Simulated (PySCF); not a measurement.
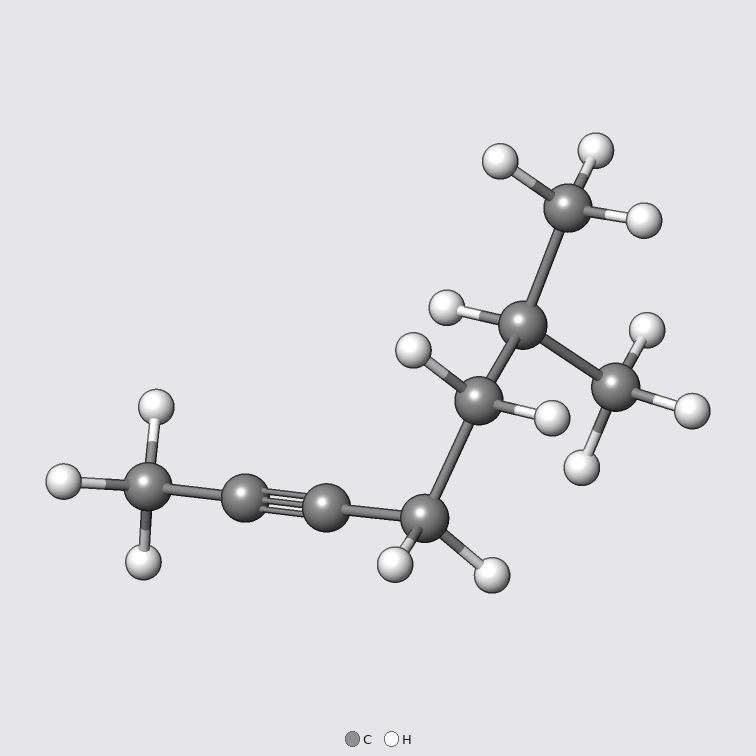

Simulated data, not a measurement (program: PySCF).

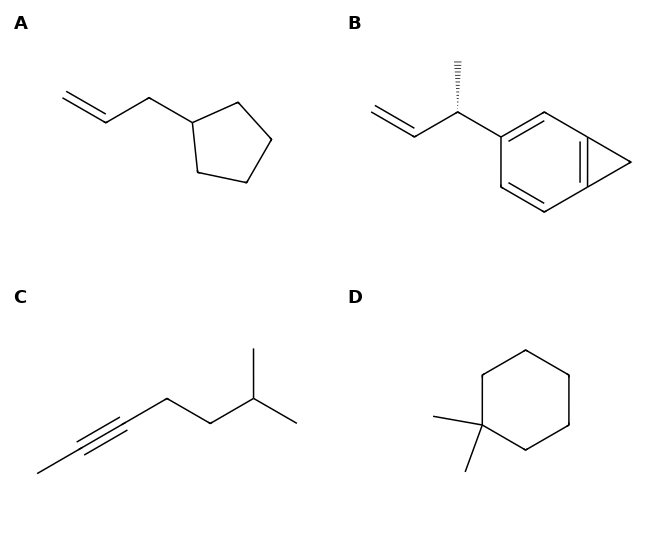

The first picture shows one of the molecules drawn in the second. Which?

C, `CC#CCCC(C)C`.

Timing: 4 timed runs behind this (inputs of 22 to 24 atoms) needed 3.2 to 4.9 min of wall time each, on one thread (processor not recorded).
